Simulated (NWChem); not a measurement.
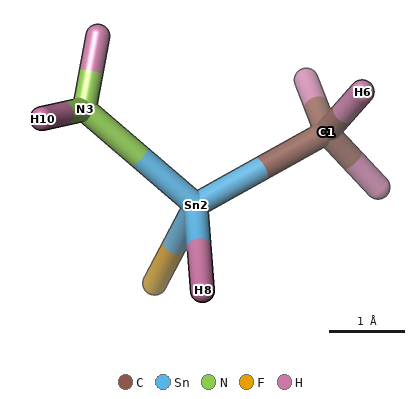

Figure 1. The structure as given in the input (stick view, seen at a tilt; atoms are numbered from 1 in the order of the input). Sticks mark near contacts. Bond lengths as drawn: C–H 1.09 Å, C–Sn 2.12 Å, F–Sn 1.93 Å, H–N 1.01 Å, H–Sn 1.70 Å and N–Sn 2.00 Å.

**CH$_{6}$FNSn: single-point calculation (part 1 of 3)**

CH$_{6}$FNSn, SMILES [CH3][SnH]([NH2])[F], computed with CCSD(T)/def2-SVP, RHF, core potentials def2-SVP (NWChem 7.3.0).

The geometry comes from this level: PBE0-D4/def2-TZVP.

## Output
```
Northwest Computational Chemistry Package (NWChem) 7.3.0
             --------------------------------------------------------

           Job information
           ---------------

    nwchem branch   = 7.3.0
    use scalapack   = T
    input           = ch6fnsn.nw
    prefix          = ch6fnsn.
    data base       = ./ch6fnsn.db
    status          = startup
    nproc           =        1

           Memory information
           ------------------

    heap     =     28835834 doubles =      220.0 Mbytes
    stack    =    115343359 doubles =      880.0 Mbytes
    global   =    144179200 doubles =     1100.0 Mbytes (distinct from heap & stack)
    total    =    288358393 doubles =     2200.0 Mbytes
    verify   = yes
    hardfail = no

           Directory information
           ---------------------

  0 permanent = .
  0 scratch   = .

                                NWChem Input Module
                                -------------------

                             Geometry "geometry" -> ""
                             -------------------------

 Output coordinates in a.u. (scale by  1.000000000 to convert to a.u.)

  No.       Tag          Charge          X              Y              Z
 ---- ---------------- ---------- -------------- -------------- --------------
    1 C                    6.0000    -1.93375674     2.24291594     0.57750030
    2 Sn                  50.0000    -0.02381055    -0.80143285    -1.19581869
    3 N                    7.0000     2.87654111    -2.05073079     0.88023443
    4 F                    9.0000    -2.47289561    -3.50619785    -1.12136348
    5 H                    1.0000    -2.25160868     1.76764982     2.55661047
    6 H                    1.0000    -0.81711758     3.96974767     0.45882550
    7 H                    1.0000    -3.75167328     2.53695732    -0.34260735
    8 H                    1.0000     0.78102381    -0.62228681    -4.30914248
    9 H                    1.0000     3.24976202    -1.15405574     2.51938287
   10 H                    1.0000     4.50057174    -2.47932068    -0.01833034

      Atomic Mass
      -----------

      C                 12.000000
      Sn               117.901800
      N                 14.003070
      F                 18.998400
      H                  1.007825

 Effective nuclear repulsion energy (a.u.)     415.8280492251

            Nuclear Dipole moment (a.u.)
            ----------------------------
        X                 Y               Z
 ---------------- ---------------- ----------------
   -13.2023826300   -68.5063514600   -59.3918243400

            XYZ format geometry
            -------------------
    10
 geometry
 C                    -1.02330007     1.18690009     0.30560002
 Sn                   -0.01260000    -0.42410003    -0.63280004
 N                     1.52220011    -1.08520008     0.46580003
 F                    -1.30860010    -1.85540013    -0.59340004
 H                    -1.19150009     0.93540007     1.35290010
 H                    -0.43240003     2.10070015     0.24280002
 H                    -1.98530015     1.34250010    -0.18130001
 H                     0.41330003    -0.32930002    -2.28030016
 H                     1.71970013    -0.61070004     1.33320010
 H                     2.38160017    -1.31200010    -0.00970000

 ==============================================================================
                                internuclear distances
 ------------------------------------------------------------------------------
       center one      |      center two      | atomic units |       a.u.
 ------------------------------------------------------------------------------
    2 Sn               |   1 C                |     4.00757  |     4.00757
    3 N                |   2 Sn               |     3.77926  |     3.77926
    4 F                |   2 Sn               |     3.64956  |     3.64956
    5 H                |   1 C                |     2.06004  |     2.06004
    6 H                |   1 C                |     2.05983  |     2.05983
    7 H                |   1 C                |     2.05861  |     2.05861
    8 H                |   2 Sn               |     3.22066  |     3.22066
    9 H                |   3 N                |     1.90529  |     1.90529
   10 H                |   3 N                |     1.90488  |     1.90488
 ------------------------------------------------------------------------------
                         number of included internuclear distances:          9
 ==============================================================================

 ==============================================================================
                                 internuclear angles
 ------------------------------------------------------------------------------
        center 1       |       center 2       |       center 3       |  degrees
 ------------------------------------------------------------------------------
    2 Sn               |   1 C                |   5 H                |   108.87
    2 Sn               |   1 C                |   6 H                |   110.67
    2 Sn               |   1 C                |   7 H                |   109.37
    5 H                |   1 C                |   6 H                |   109.41
    5 H                |   1 C                |   7 H                |   109.03
    6 H                |   1 C                |   7 H                |   109.46
    1 C                |   2 Sn               |   3 N                |   111.95
    1 C                |   2 Sn               |   4 F                |   103.54
    1 C                |   2 Sn               |   8 H                |   120.30
    3 N                |   2 Sn               |   4 F                |   105.00
    3 N                |   2 Sn               |   8 H                |   110.95
    4 F                |   2 Sn               |   8 H                |   103.22
    2 Sn               |   3 N                |   9 H                |   117.86
    2 Sn               |   3 N                |  10 H                |   118.00
    9 H                |   3 N                |  10 H                |   110.16
 ------------------------------------------------------------------------------
                            number of included internuclear angles:         15
 ==============================================================================

 Summary of "ao basis" -> "" (spherical)
 ------------------------------------------------------------------------------
       Tag                 Description            Shells   Functions and Types
 ---------------- ------------------------------  ------  ---------------------
 *                          def2-SVP                  on all atoms

                 ECP       "ecp basis" -> "" (cartesian)
                -----
  [basis functions not shown]

                      Basis "ao basis" -> "ao basis" (spherical)
                      -----
  [basis functions not shown]

 Summary of "ao basis" -> "ao basis" (spherical)
 ------------------------------------------------------------------------------
       Tag                 Description            Shells   Functions and Types
 ---------------- ------------------------------  ------  ---------------------
 C                          def2-SVP                 6       14   3s2p1d
 Sn                         def2-SVP                10       26   4s4p2d
 N                          def2-SVP                 6       14   3s2p1d
 F                          def2-SVP                 6       14   3s2p1d
 H                          def2-SVP                 3        5   2s1p

                                 NWChem SCF Module
                                 -----------------

  ao basis        = "ao basis"
  functions       =    98
  atoms           =    10
  closed shells   =    25
  open shells     =     0
  charge          =   0.00
  wavefunction    = RHF
  input vectors   = atomic
  output vectors  = ./ch6fnsn.movecs
  use symmetry    = F
  symmetry adapt  = F

 Summary of "ao basis" -> "ao basis" (spherical)
 ------------------------------------------------------------------------------
       Tag                 Description            Shells   Functions and Types
 ---------------- ------------------------------  ------  ---------------------
 C                          def2-SVP                 6       14   3s2p1d
 Sn                         def2-SVP                10       26   4s4p2d
 N                          def2-SVP                 6       14   3s2p1d
 F                          def2-SVP                 6       14   3s2p1d
 H                          def2-SVP                 3        5   2s1p

 Forming initial guess at       0.1s

      Superposition of Atomic Density Guess
      -------------------------------------

 Sum of atomic energies:        -443.25292054

      Non-variational initial energy
      ------------------------------

 Total energy =    -408.714451
 1-e energy   =   -1072.853947
 2-e energy   =     447.637287
 HOMO         =      -0.343949
 LUMO         =       0.015814

 Starting SCF solution at       0.4s

 ----------------------------------------------
         Quadratically convergent ROHF

 Convergence threshold     :          1.000E-08
 Maximum no. of iterations :           80
 Final Fock-matrix accuracy:          1.000E-10
 ----------------------------------------------

              iter       energy          gnorm     gmax       time
             ----- ------------------- --------- --------- --------
                 1     -408.3692231003  1.24D+00  2.20D-01      1.2
                 2     -408.4520551797  3.16D-01  6.12D-02      2.8
                 3     -408.4615036021  1.88D-02  2.94D-03      4.8
                 4     -408.4615450220  1.57D-04  2.74D-05      8.0
                 5     -408.4615450253  6.92D-09  1.23D-09     14.0

       Final RHF  results
       ------------------

         Total SCF energy =   -408.461545025338
      One-electron energy =  -1076.402749343263
      Two-electron energy =    451.438996534657
 Nuclear repulsion energy =    216.502207783268

        Time for solution =     13.6s

             Final eigenvalues
             -----------------

              1
    1  -26.1962
    2  -15.5403
    3  -11.2435
    4   -5.8819
    5   -4.0735
    6   -4.0720
    7   -4.0712
    8   -1.4677
    9   -1.3480
   10   -1.3418
   11   -1.3376
   12   -1.3363
   13   -1.3266
   14   -1.0930
   15   -0.9413
   16   -0.6734
   17   -0.6448
   18   -0.5846
   19   -0.5833
   20   -0.5671
   21   -0.5666
   22   -0.5452
   23   -0.4903
   24   -0.4356
   25   -0.4004
   26    0.1269
   27    0.1459
   28    0.1497
   29    0.2038
   30    0.2341
   31    0.2390
   32    0.2522
   33    0.2573
   34    0.2641
   35    0.3368

                       ROHF Final Molecular Orbital Analysis
                       -------------------------------------

 Vector    8  Occ=2.000000D+00  E=-1.467733D+00
              MO Center= -1.1D+00, -1.6D+00, -6.0D-01, r^2= 7.6D-01
   Bfn.  Coefficient  Atom+Function         Bfn.  Coefficient  Atom+Function
  ----- ------------  ---------------      ----- ------------  ---------------
    56      0.551389   4 F  s                57      0.427392   4 F  s
    31      0.290572   2 Sn d -2             55      0.281815   4 F  s
    33     -0.167790   2 Sn d  0

 Vector    9  Occ=2.000000D+00  E=-1.347965D+00
              MO Center=  2.3D-02, -4.4D-01, -6.1D-01, r^2= 4.8D-01
   Bfn.  Coefficient  Atom+Function         Bfn.  Coefficient  Atom+Function
  ----- ------------  ---------------      ----- ------------  ---------------
    34      0.739068   2 Sn d  1             35     -0.513637   2 Sn d  2
    32      0.223113   2 Sn d -1             33      0.192378   2 Sn d  0

 Vector   10  Occ=2.000000D+00  E=-1.341818D+00
              MO Center= -1.6D-02, -4.2D-01, -6.3D-01, r^2= 4.1D-01
   Bfn.  Coefficient  Atom+Function         Bfn.  Coefficient  Atom+Function
  ----- ------------  ---------------      ----- ------------  ---------------
    33      0.623250   2 Sn d  0             32     -0.513270   2 Sn d -1
    31      0.385562   2 Sn d -2             35      0.345909   2 Sn d  2
    34      0.157666   2 Sn d  1

 Vector   11  Occ=2.000000D+00  E=-1.337620D+00
              MO Center= -1.3D-02, -4.3D-01, -6.3D-01, r^2= 4.0D-01
   Bfn.  Coefficient  Atom+Function         Bfn.  Coefficient  Atom+Function
  ----- ------------  ---------------      ----- ------------  ---------------
    32      0.730939   2 Sn d -1             35      0.594644   2 Sn d  2
    31      0.199823   2 Sn d -2

 Vector   12  Occ=2.000000D+00  E=-1.336318D+00
              MO Center= -1.3D-02, -4.2D-01, -6.3D-01, r^2= 4.0D-01
   Bfn.  Coefficient  Atom+Function         Bfn.  Coefficient  Atom+Function
  ----- ------------  ---------------      ----- ------------  ---------------
    34      0.588917   2 Sn d  1             33     -0.481416   2 Sn d  0
    35      0.455489   2 Sn d  2             32     -0.307320   2 Sn d -1
    31     -0.272276   2 Sn d -2

 Vector   13  Occ=2.000000D+00  E=-1.326620D+00
              MO Center= -1.9D-01, -6.2D-01, -6.2D-01, r^2= 8.9D-01
   Bfn.  Coefficient  Atom+Function         Bfn.  Coefficient  Atom+Function
  ----- ------------  ---------------      ----- ------------  ---------------
    31      0.756067   2 Sn d -2             33     -0.497801   2 Sn d  0
    56     -0.233090   4 F  s                57     -0.194923   4 F  s

 Vector   14  Occ=2.000000D+00  E=-1.093035D+00
              MO Center=  1.6D+00, -9.8D-01,  4.5D-01, r^2= 9.2D-01
   Bfn.  Coefficient  Atom+Function         Bfn.  Coefficient  Atom+Function
  ----- ------------  ---------------      ----- ------------  ---------------
    42      0.498872   3 N  s                43      0.269036   3 N  s
    41      0.257482   3 N  s                89      0.199664   9 H  s
    94      0.199199  10 H  s

 Vector   15  Occ=2.000000D+00  E=-9.412804D-01
              MO Center= -1.0D+00,  1.2D+00,  3.3D-01, r^2= 1.2D+00
   Bfn.  Coefficient  Atom+Function         Bfn.  Coefficient  Atom+Function
  ----- ------------  ---------------      ----- ------------  ---------------
     2      0.459608   1 C  s                 1     -0.241498   1 C  s
    69      0.189871   5 H  s                74      0.190504   6 H  s
    79      0.189516   7 H  s                 3      0.181609   1 C  s

 Vector   16  Occ=2.000000D+00  E=-6.734347D-01
              MO Center= -1.6D-01, -8.7D-01, -5.1D-01, r^2= 3.4D+00
   Bfn.  Coefficient  Atom+Function         Bfn.  Coefficient  Atom+Function
  ----- ------------  ---------------      ----- ------------  ---------------
    17      0.541999   2 Sn s                59     -0.234247   4 F  py
    58     -0.231253   4 F  px               15     -0.215165   2 Sn s
    16     -0.198551   2 Sn s                62      0.169221   4 F  py
    61      0.166710   4 F  px               44      0.160744   3 N  px
    84      0.153657   8 H  s

 Vector   17  Occ=2.000000D+00  E=-6.447901D-01
              MO Center=  1.7D+00, -1.0D+00,  5.0D-01, r^2= 1.3D+00
   Bfn.  Coefficient  Atom+Function         Bfn.  Coefficient  Atom+Function
  ----- ------------  ---------------      ----- ------------  ---------------
    46      0.345384   3 N  pz               94      0.324359  10 H  s
    89     -0.303065   9 H  s                44     -0.197405   3 N  px
    45      0.187731   3 N  py               49     -0.171435   3 N  pz

 Vector   18  Occ=2.000000D+00  E=-5.846328D-01
              MO Center= -9.6D-01,  3.0D-01, -6.2D-02, r^2= 3.8D+00
   Bfn.  Coefficient  Atom+Function         Bfn.  Coefficient  Atom+Function
  ----- ------------  ---------------      ----- ------------  ---------------
    59      0.311882   4 F  py                4      0.286774   1 C  px
    74      0.247559   6 H  s                79     -0.244776   7 H  s
    62     -0.225856   4 F  py

 Vector   19  Occ=2.000000D+00  E=-5.832736D-01
              MO Center= -9.6D-01,  1.6D-01,  1.2D-01, r^2= 3.7D+00
   Bfn.  Coefficient  Atom+Function         Bfn.  Coefficient  Atom+Function
  ----- ------------  ---------------      ----- ------------  ---------------
    60      0.333815   4 F  pz               69     -0.284821   5 H  s
     6     -0.278353   1 C  pz               63     -0.243205   4 F  pz
     5      0.179828   1 C  py               74      0.166604   6 H  s
```

The NWChem run behind this (10 atoms in its input) took 3.8 min on one thread of Intel Xeon 6975P-C (Granite Rapids). The command was `nwchem ch6fnsn.nw > ch6fnsn.out`. The host was shared with other jobs, which can slow a run.
